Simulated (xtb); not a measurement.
**GFN2-xTB run of CH8B2OSi (SMILES BCBO[SiH3])**

Aim: the vertical singlet–triplet gap of CH8B2OSi at GFN2-xTB, from 2 runs. 

The results are computed with xtb 6.7.1.

15 further runs of the same task are left out: 15 set aside as unsound or not needed.

### 1 The structure to begin with

The species is CH8B2OSi (13 atoms), meant as a singlet with charge 0. As SMILES, `BCBO[SiH3]`. The shape is that of a GFN2-xTB optimisation. This is one conformer, not always the lowest.

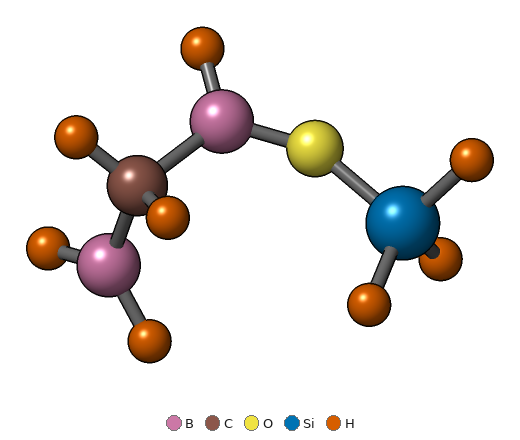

The structure, seen from a chosen angle (boron pink, carbon brown, oxygen yellow, silicon blue, hydrogen orange).

### 2 Energy and forces at GFN2-xTB

in.coord reads:

```
$coord angs
    -1.0985100     1.7042600     0.1935100  B
    -0.5964400     0.6318400     1.2041000  C
     0.8881800     0.2722600     0.7221300  B
     1.1034600    -0.6371900    -0.2047400  O
     0.6172200    -1.7168300    -1.3038900  Si
    -0.8814900     2.8394100     0.3810100  H
    -1.6582200     1.3811200    -0.7832100  H
    -1.1937500    -0.2783200     1.1738900  H
    -0.5533700     1.0020100     2.2259600  H
     1.8246800     0.8233700     1.1798200  H
    -0.8325000    -1.9318600    -1.2917000  H
     1.3255600    -2.9364000    -0.9178400  H
     1.0551800    -1.1536700    -2.5790300  H
$end
```

Command:

```console
$ xtb --gfn 2 --json --grad -c 0 --uhf 0 -- in.coord > xtb.out 2> xtb.err
```

Output:

```text
* xtb version 6.7.1
[...]
          :  # basis functions                  34          :
[...]
          :  # electrons                        28          :
[...]
          :  Hamiltonian                  GFN2-xTB          :
[...]
          :  net charge                          0          :
          :  unpaired electrons                  0          :
[...]
   *** convergence criteria satisfied after 13 iterations ***
[...]
         ::                     SUMMARY                     ::
         :::::::::::::::::::::::::::::::::::::::::::::::::::::
         :: total energy             -14.574562151581 Eh    ::
         :: gradient norm              0.000283376300 Eh/a0 ::
         :: HOMO-LUMO gap              3.847439387673 eV    ::
         ::.................................................::
         :: SCC energy               -14.728453262041 Eh    ::
         :: -> isotropic ES            0.071109668054 Eh    ::
         :: -> anisotropic ES          0.005531845655 Eh    ::
         :: -> anisotropic XC          0.000037138291 Eh    ::
         :: -> dispersion             -0.007374343870 Eh    ::
         :: repulsion energy           0.153891110460 Eh    ::
         :: add. restraining           0.000000000000 Eh    ::
         :: total charge               0.000000000000 e     ::
         :::::::::::::::::::::::::::::::::::::::::::::::::::::
[...]
        14        2.0000           -0.3900811             -10.6146 (HOMO)
        15                         -0.2486903              -6.7672 (LUMO)
[...]
     #   Z          covCN         q      C6AA      α(0)
     1   5 B        2.788     0.237    17.766     7.046
     2   6 C        3.647    -0.222    25.316     7.230
     3   5 B        2.655     0.346    16.608     6.864
     4   8 O        1.558    -0.379    20.516     6.111
     5  14 Si       3.551     0.507    98.843    19.149
     6   1 H        0.939    -0.101     5.578     3.693
     7   1 H        0.939    -0.104     5.683     3.727
     8   1 H        0.925     0.037     2.492     2.469
     9   1 H        0.925     0.040     2.450     2.448
    10   1 H        0.936    -0.105     5.723     3.740
    11   1 H        0.918    -0.085     5.063     3.519
    12   1 H        0.919    -0.086     5.087     3.528
    13   1 H        0.919    -0.086     5.104     3.533
[...]
     #   Z sym  total        # sym  WBO       # sym  WBO       # sym  WBO
 ---------------------------------------------------------------------------
     1   5 B    3.211 --     2 C    1.083     6 H    0.980     7 H    0.979
                             3 B    0.116
     2   6 C    3.975 --     1 B    1.083     8 H    0.959     9 H    0.959
                             3 B    0.932
     3   5 B    3.325 --     4 O    1.265    10 H    0.945     2 C    0.932
                             1 B    0.116
     4   8 O    2.455 --     3 B    1.265     5 Si   1.063
     5  14 Si   3.817 --     4 O    1.063    11 H    0.895    12 H    0.894
                            13 H    0.893
     6   1 H    0.990 --     1 B    0.980
     7   1 H    0.989 --     1 B    0.979
     8   1 H    0.999 --     2 C    0.959
     9   1 H    0.998 --     2 C    0.959
[...]
molecular dipole:
                 x           y           z       tot (Debye)
 q only:       -0.107      -0.455      -0.175
   full:       -0.069      -0.416      -0.017       1.073
molecular quadrupole (traceless):
[...]
          | TOTAL ENERGY              -14.574562151581 Eh   |
          | GRADIENT NORM               0.000283376300 Eh/α |
          | HOMO-LUMO GAP               3.847439387673 eV   |
           -------------------------------------------------
[...]
```

Standard error:

```text
normal termination of xtb
```

Run time: 0.034 s. Hardware: 1 thread of Intel Xeon Platinum 8488C (Sapphire Rapids), shared host.

### 3 The triplet, same level

geom.xyz reads:

```xyz
13

B     -1.098510     1.704260     0.193510
C     -0.596440     0.631840     1.204100
B      0.888180     0.272260     0.722130
O      1.103460    -0.637190    -0.204740
Si     0.617220    -1.716830    -1.303890
H     -0.881490     2.839410     0.381010
H     -1.658220     1.381120    -0.783210
H     -1.193750    -0.278320     1.173890
H     -0.553370     1.002010     2.225960
H      1.824680     0.823370     1.179820
H     -0.832500    -1.931860    -1.291700
H      1.325560    -2.936400    -0.917840
H      1.055180    -1.153670    -2.579030
```

Command:

```console
$ xtb --grad --chrg 0 -u 2 --gfn 2 --json -- geom.xyz > geom.out
```

Output:

```text
* xtb version 6.7.1
[...]
          :  # basis functions                  34          :
[...]
          :  # electrons                        28          :
[...]
          :  Hamiltonian                  GFN2-xTB          :
[...]
          :  net charge                          0          :
          :  unpaired electrons                  2          :
[...]
   *** convergence criteria satisfied after 17 iterations ***
[...]
         ::                     SUMMARY                     ::
         :::::::::::::::::::::::::::::::::::::::::::::::::::::
         :: total energy             -14.419904396982 Eh    ::
         :: gradient norm              0.054004892004 Eh/a0 ::
         :: HOMO-LUMO gap              1.176152073624 eV    ::
         ::.................................................::
         :: SCC energy               -14.573795507442 Eh    ::
         :: -> isotropic ES            0.069978695758 Eh    ::
         :: -> anisotropic ES          0.004449993457 Eh    ::
         :: -> anisotropic XC          0.003040138800 Eh    ::
         :: -> dispersion             -0.007149182336 Eh    ::
         :: repulsion energy           0.153891110460 Eh    ::
         :: add. restraining           0.000000000000 Eh    ::
         :: total charge               0.000000000240 e     ::
         :::::::::::::::::::::::::::::::::::::::::::::::::::::
[...]
        15        1.0000           -0.2247839              -6.1167 (HOMO)
        16                         -0.1815611              -4.9405 (LUMO)
[...]
     #   Z          covCN         q      C6AA      α(0)
     1   5 B        2.788     0.133    19.286     7.341
     2   6 C        3.647    -0.135    23.478     6.963
     3   5 B        2.655     0.266    17.656     7.077
     4   8 O        1.558    -0.357    20.097     6.048
     5  14 Si       3.551     0.490    99.259    19.189
     6   1 H        0.939    -0.096     5.425     3.642
     7   1 H        0.939    -0.082     4.971     3.486
     8   1 H        0.925     0.038     2.469     2.457
     9   1 H        0.925     0.040     2.442     2.444
    10   1 H        0.936    -0.042     3.891     3.084
    11   1 H        0.918    -0.077     4.810     3.430
    12   1 H        0.919    -0.094     5.355     3.619
    13   1 H        0.919    -0.085     5.077     3.524
[...]
     #   Z sym  total        # sym  WBO       # sym  WBO       # sym  WBO
 ---------------------------------------------------------------------------
     1   5 B    3.196 --     6 H    0.906     7 H    0.874     2 C    0.852
                             3 B    0.409
     2   6 C    3.743 --     9 H    0.968     8 H    0.963     1 B    0.852
                             3 B    0.793
     3   5 B    3.335 --     4 O    1.199    10 H    0.846     2 C    0.793
                             1 B    0.409
     4   8 O    2.467 --     3 B    1.199     5 Si   1.070
     5  14 Si   3.869 --     4 O    1.070    12 H    0.890    13 H    0.884
                            11 H    0.867
     6   1 H    0.919 --     1 B    0.906
     7   1 H    0.929 --     1 B    0.874
     8   1 H    0.990 --     2 C    0.963
     9   1 H    0.992 --     2 C    0.968
[...]
molecular dipole:
                 x           y           z       tot (Debye)
 q only:        0.011      -0.509       0.015
   full:        0.039      -0.562       0.155       1.486
molecular quadrupole (traceless):
[...]
          | TOTAL ENERGY              -14.419904396982 Eh   |
          | GRADIENT NORM               0.054004892004 Eh/α |
          | HOMO-LUMO GAP               1.176152073624 eV   |
           -------------------------------------------------
[...]
```

Standard error:

```text
normal termination of xtb
```

Run time: 0.038 s. Hardware: 1 thread of Intel Xeon Platinum 8488C (Sapphire Rapids), shared host.

### 4 Results

At GFN2-xTB:

| quantity | value |
| --- | --- |
| singlet: total energy | -14.57456 Eh |
| singlet: dipole moment | 1.07 D |
| singlet: HOMO energy | -10.61 eV |
| singlet: LUMO energy | -6.77 eV |
| singlet: HOMO–LUMO gap | 3.85 eV |
| singlet: dispersion energy | -19.36 kJ/mol |
| singlet: largest force on an atom | 0.011 eV/Å |
| singlet: mean polarisability (D4 model) | 73.1 bohr³ |
| triplet: total energy | -14.41990 Eh |
| triplet: dipole moment | 1.49 D |
| triplet: HOMO energy (partly filled) | -6.12 eV |
| triplet: LUMO energy | -4.94 eV |
| triplet: dispersion energy | -18.77 kJ/mol |
| triplet: largest force on an atom | 1.661 eV/Å |
| triplet: mean polarisability (D4 model) | 72.3 bohr³ |
| vertical energy of the triplet above the singlet | 4.208 eV |

What this shows: The method runs without spin polarisation, so open shells lack the exchange term that lowers high spin: such gaps come out too high and can have the wrong sign. At this shape the triplet lies 4.21 eV (406 kJ/mol) above the singlet. Mulliken charges (triplet) run from -0.36 on O4 to +0.49 on Si5.
